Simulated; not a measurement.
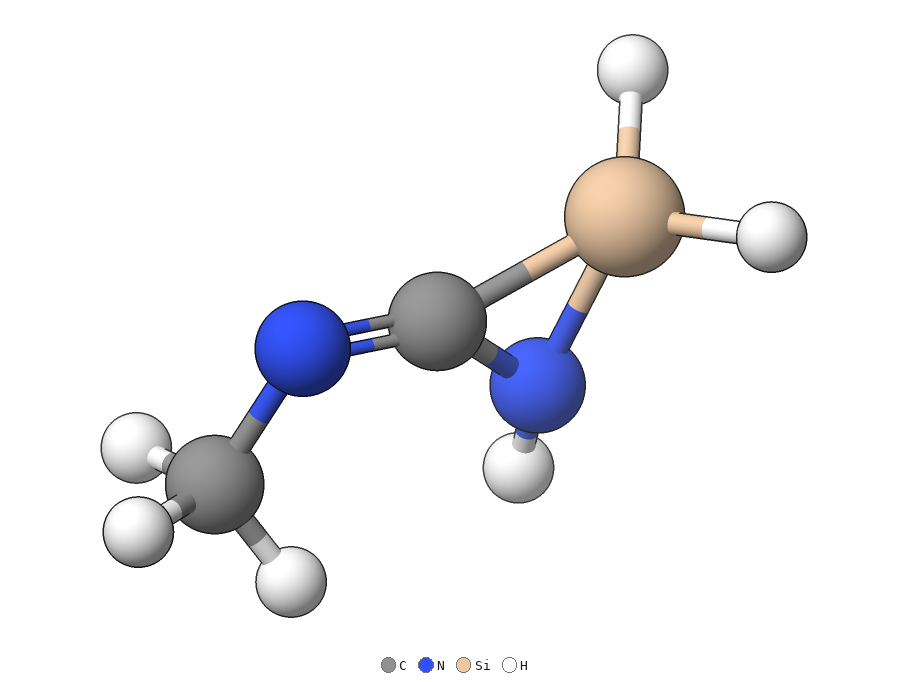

Ball-and-stick drawing of a structure. Double and triple bonds are drawn as two and three sticks.

Computed geometry: PBE0-D4/def2-TZVP optimisation. No frequency run is at hand to confirm it as a minimum.

### Count the atoms of each element.

C₂H₆N₂Si, 11 atoms: 2 carbon, 6 hydrogen, 2 nitrogen and 1 silicon.

### Name some functional groups or characteristic bonds that it holds.

Among them: imine, Si–H bond, Si–N bond.

### Does it have rings?

Independent rings (smallest set): 1 of 3 members.

### Count the bonded pairs by element.

3 C–N, 3 C–H, 2 Si–H, 1 N–Si, 1 C–Si, 1 N–H.

### Give the symmetry (Schoenflies symbol).

C1.

Timing: the PBE0-D4/def2-TZVP relaxation behind this (11 atoms in its input) took 60 s on 4 threads of Arm Neoverse V2. The host was shared, and the program was a development build.
